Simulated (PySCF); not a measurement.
# NMR shielding calculation of C7H9P

The run: NMR shielding calculation of C7H9P. Method and program: GIAO PBE0/pcSseg-1 NMR shielding, non-relativistic, gas phase (PySCF 2.14.0).

The geometry comes from this level: GFN2-xTB. Figures and captions count atoms from 1; the log counts them from 0 in places.

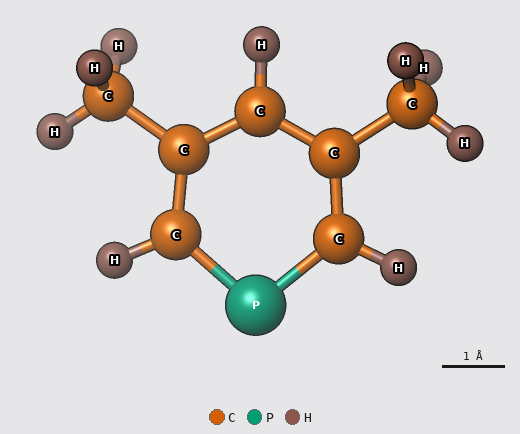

Figure 1. The input geometry (ball-and-stick view, seen at a tilt). Bond lengths as drawn: C–C 1.38 to 1.50 Å, C–H 1.08 to 1.09 Å and C–P 1.73 Å.

Input
```
{"job": {"kind": "nmr", "xc": "PBE0", "basis": "pcSseg-1"}, "charge": 0, "multiplicity": 1}
C     -2.494837    -0.632320     0.264128
C     -1.220564     0.144307     0.092258
C     -1.266410     1.521490    -0.019863
P      0.097815     2.566422    -0.226809
C      1.377609     1.401434    -0.240066
C      1.226078     0.032677    -0.114895
C      2.436849    -0.855879    -0.132410
C     -0.021950    -0.557669     0.043406
H     -2.668259    -1.265041    -0.606088
H     -3.348247     0.030464     0.383464
H     -2.429847    -1.278137     1.138571
H     -2.234588     2.006283     0.023191
H      2.379826     1.796124    -0.358949
H      2.621459    -1.252545     0.866147
H      2.280402    -1.698703    -0.803358
H      3.321364    -0.311535    -0.453148
H     -0.063700    -1.635342     0.134512
```

The first line tells a small driver script what to run in PySCF; the rest is the geometry in Å.

Run on 1 CPU thread, shared host.

Launched with:
```bash
OMP_NUM_THREADS=1 python <driver script> task.json out
```

What the program printed
```
coarse grid: 14808 points
cycle   1  E = -612.9062007760  dE =  1.174e+00  |g| = 4.120e-01  |ddm| = 4.067e+00
cycle   2  E = -612.8905785583  dE =  1.562e-02  |g| = 4.743e-01  |ddm| = 9.174e-01
cycle   3  E = -612.9506442410  dE = -6.007e-02  |g| = 8.486e-02  |ddm| = 6.378e-01
cycle   4  E = -612.9528174052  dE = -2.173e-03  |g| = 2.948e-02  |ddm| = 1.691e-01
cycle   5  E = -612.9530212305  dE = -2.038e-04  |g| = 1.244e-02  |ddm| = 3.912e-02
cycle   6  E = -612.9530592808  dE = -3.805e-05  |g| = 2.777e-03  |ddm| = 1.404e-02
cycle   7  E = -612.9530615316  dE = -2.251e-06  |g| = 6.005e-04  |ddm| = 4.600e-03
final grid: 138736 points
cycle   8  E = -613.0018729311  dE = -3.246e-05  |g| = 9.361e-03  |ddm| = 4.340e-02
cycle   9  E = -613.0018422257  dE =  3.071e-05  |g| = 1.359e-02  |ddm| = 2.560e-02
cycle  10  E = -613.0018964603  dE = -5.423e-05  |g| = 1.901e-03  |ddm| = 1.896e-02
cycle  11  E = -613.0018975465  dE = -1.086e-06  |g| = 3.284e-04  |ddm| = 2.605e-03
cycle  12  E = -613.0018975700  dE = -2.354e-08  |g| = 1.382e-04  |ddm| = 4.827e-04
cycle  13  E = -613.0018975745  dE = -4.469e-09  |g| = 2.894e-05  |ddm| = 1.476e-04
cycle  14  E = -613.0018975747  dE = -2.372e-10  |g| = 1.117e-05  |ddm| = 5.486e-05
```

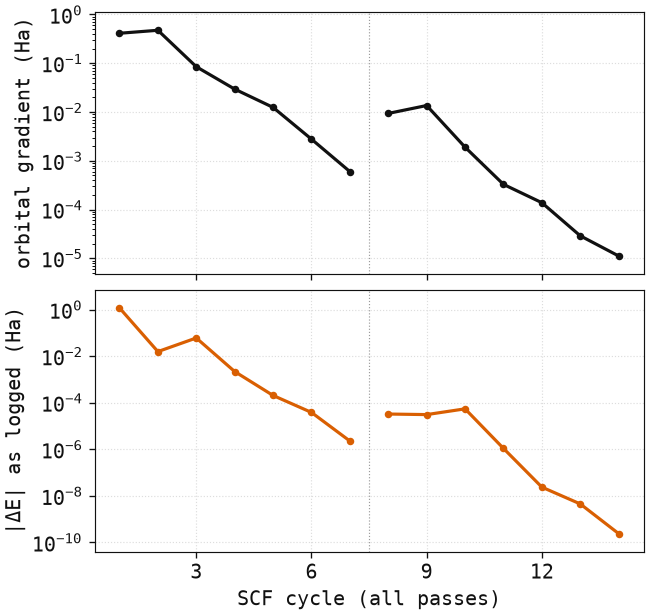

Figure 2. Convergence of the self-consistent field: orbital gradient and size of the energy change against the SCF cycle. The dotted line marks the change from a coarse to the final integration grid. The first 7 cycles use a coarse grid, the final grid takes over at cycle 8, and the field converges after 14 cycles in all.

```
converged SCF energy = -613.0018975747

GIAO shielding tensors (ppm)
atom      isotropic    diamagn.    paramagn.     s11        s22        s33       span
  0 C      158.588     246.035     -87.447    130.769    155.874    189.120     58.351
  1 C       38.789     259.466    -220.676    -68.742      7.652    177.457    246.199
  2 C       25.720     261.458    -235.738   -132.216     42.993    166.383    298.599
  3 P       81.621     967.978    -886.358   -204.337    -57.218    506.416    710.753
  4 C       25.665     261.416    -235.751   -132.542     42.446    167.090    299.632
  5 C       38.816     259.478    -220.662    -68.710      7.636    177.521    246.231
  6 C      158.639     246.069     -87.430    130.860    155.993    189.065     58.204
  7 C       50.591     255.791    -205.200    -45.008     40.401    156.379    201.387
  8 H       28.793      28.797      -0.003     24.345     27.628     34.406     10.061
  9 H       29.517      29.391       0.125     24.391     29.151     35.007     10.616
 10 H       28.918      29.071      -0.153     24.012     28.326     34.417     10.405
 11 H       22.939      32.375      -9.436     19.577     20.866     28.374      8.797
 12 H       22.928      32.349      -9.420     19.534     20.859     28.393      8.859
 13 H       28.759      28.711       0.048     24.597     27.250     34.430      9.833
 14 H       28.998      29.231      -0.233     23.930     28.640     34.423     10.493
 15 H       29.482      29.334       0.148     24.347     29.120     34.979     10.632
 16 H       24.252      35.638     -11.385     19.716     22.150     30.891     11.176
```

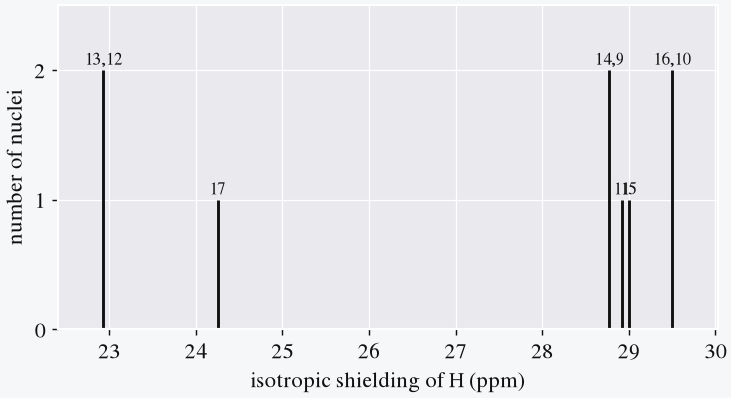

Figure 3. Isotropic shieldings of the hydrogen nuclei in this fixed geometry, labelled by atom number; shielding grows to the right, so chemical shift grows to the left. The least shielded is H13 (22.9 ppm), the most shielded H10 (29.5 ppm).

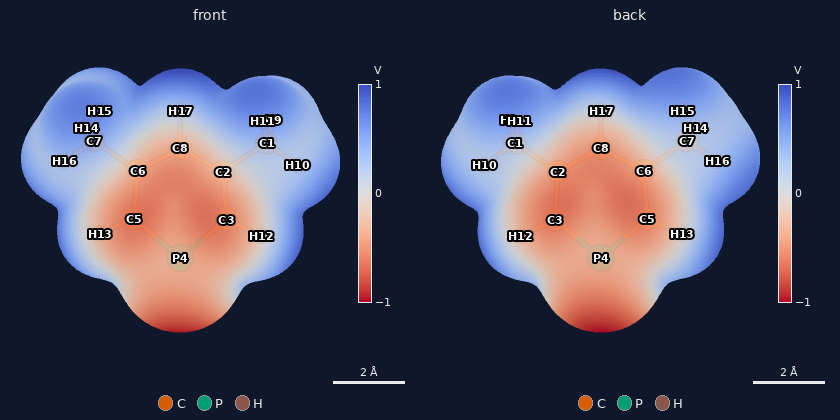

Figure 4. The electrostatic potential painted on the density surface at 0.002 e/bohr³, seen face on and from behind; the colour scale runs from red (negative) to blue (positive). A positive charge is drawn to the negative regions and a negative charge to the positive ones. Its dipole moment is 2.30 D.

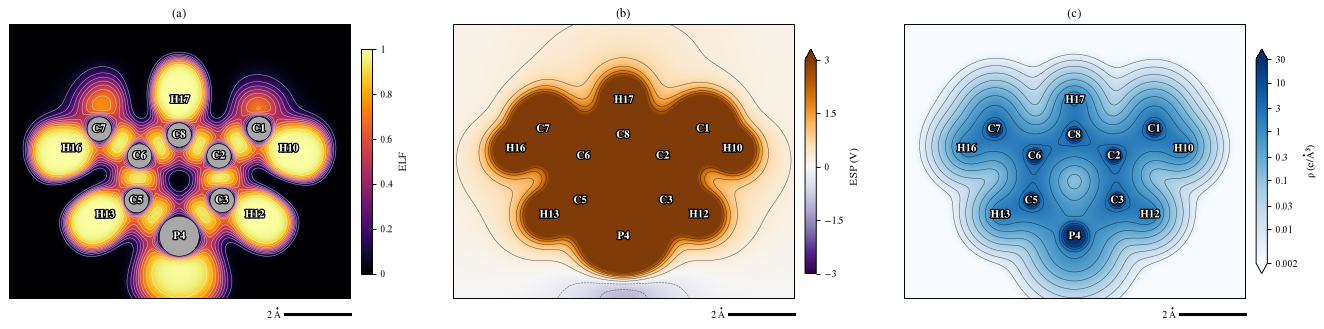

Figure 5. (a) electron localisation function; (b) electrostatic potential; (c) electron density on the plane of atoms C6, C5 and H13. Grey discs, where drawn, cover atomic cores. The section cuts through C, P and H sites. C–P (1.73 Å): ρ is about 1.3 e/Å³ halfway; the ELF peaks at about 0.95 between the atoms (a covalent bond).

Summary

- outcome: converged
- total energy: −613.001898 hartree
- HOMO: −6.91 eV
- LUMO: −1.37 eV
- dipole moment: 2.30 D
- isotropic shielding, C: 25.7 to 158.6 ppm
- isotropic shielding, P: 81.6 ppm
- isotropic shielding, H: 22.9 to 29.5 ppm
- wall time: 33 s
- peak memory: 0.86 GiB

Hardware: one thread of Arm Neoverse V1. The machine was shared with other jobs.
